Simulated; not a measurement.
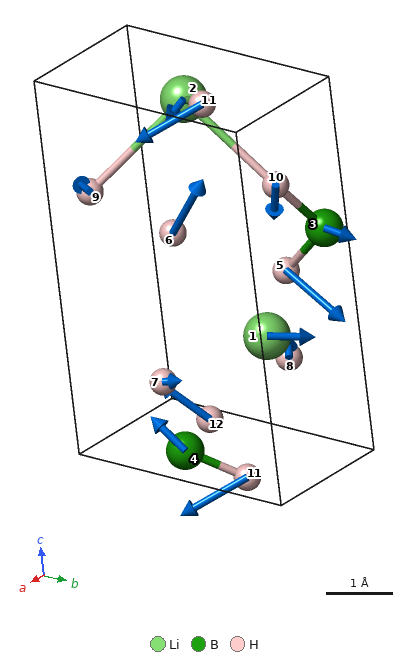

This is a relaxation of a crystal of LiBH4 (a generated structure, set up in P1) (coarse preliminary run). The starting structure is drawn; blue arrows show the displacements (the part carried along by the change of the cell is left out), magnified 2 times.

The picture is a ball-and-stick view of the cell of the calculation, reduced to other axes, seen slightly off an axis. Lengths and directions refer to the drawn axes.

Level of theory: DFT PBE, scalar-relativistic, plane waves, PAW.

Input
```yaml
crystal:
  lattice:
    - [4.201929833, 0.0029462876, -0.0186346396]
    - [2.1037944623, 4.0253097127, 0.0241245609]
    - [2.0729270665, 0.0538660888, 6.246943863]
  atoms:
    - { symbol: Li, position: [0.2204678311, -0.0524766461, 0.5781027498] }
    - { symbol: Li, position: [0.9772610271, 0.5073061281, 0.0510162624] }
    - { symbol: B, position: [0.8138247817, -0.0143535414, 0.3776563901] }
    - { symbol: B, position: [0.5156708893, 0.5239968035, 0.9242128241] }
    - { symbol: H, position: [0.9713858322, 0.785823951, 0.5127620516] }
    - { symbol: H, position: [0.5382602493, 0.226621963, 0.4902495733] }
    - { symbol: H, position: [0.9404284879, 0.3344545677, 0.8011838964] }
    - { symbol: H, position: [0.315620468, 0.6442233338, 0.795461123] }
    - { symbol: H, position: [0.9739655008, 0.1528955344, 0.2945824878] }
    - { symbol: H, position: [0.7247803527, 0.8686071337, 0.2476144378] }
    - { symbol: H, position: [0.4862438861, 0.7333346985, -0.0063194781] }
    - { symbol: H, position: [0.4968421939, 0.2895660739, -0.0160253183] }
basis:
  ecutwfc: 420
kpoints:
  mp_grid: { grid: [4, 4, 4] }
hamiltonian:
  xc: pbe
scf:
  occupations: { method: gaussian, width: 0.1 }
  lower_state_search: "off"
output:
  forces: true
  stress: true
  eigenvalues: true
relax:
  adjacent_minimum: "off"
  f_tol: 0.025
  max_steps: 60
  cell: { stress_tol: 0.25 }
```

Run as
```bash
dft run input.yaml --threads 1 --pin off --max-ram 2560MiB --backend cpu --events-out ev --progress --plain --runs-dir out
```

### Atoms of which element are displaced furthest, and by how much?

Hydrogen: up to 0.69 Å, against 0.38 Å for boron.

### What did the optimiser do to the structure, and how much energy did it gain?

H5 moves most relative to the cell: 0.69 Å along [0 3 −1]. By element the largest moves are H 0.69 Å, B 0.38 Å, Li 0.37 Å. The volume changes by −2.0 %, with a 4.202 → 4.044 Å (−3.7 %), b 4.537 → 4.460 Å (−1.7 %), c 6.582 → 6.765 Å (+2.8 %), β 71.9° → 71.2°, γ 62.5° → 63.8°. Near-neighbour distances that change, for instance: B4–H7 1.575 → 1.223 Å, Li2–H8 2.059 → 2.408 Å, Li1–H8 1.824 → 2.045 Å, Li1–H5 1.707 → 1.914 Å. New bonds form: B4–H7 (1.57 → 1.22 Å). Among the angles between lasting bonds that change: H11–B4–H12 135.9° → 109.7°, H6–B3–H9 92.7° → 110.8°, H11–Li2–H12 156.4° → 138.5°. The space group stays P1 (No. 1). Over 12 accepted moves (14 points after the start) the energy falls by 1.798 eV per cell of the calculation. Largest force component: 5.8 eV/Å at the start, 0.015 eV/Å at the end. Pressure: 1.20 GPa at the start and −0.01 GPa at the end. The line search rejected the trial step at point 7 of the run. At 1 point the geometry stayed and the basis and grid were re-selected for the new cell (energy shift of 1.3 meV per cell of the calculation at most each time). Cost: 2 min on 1 thread of Arm Neoverse V1, on a shared host, peak memory 0.36 GiB.
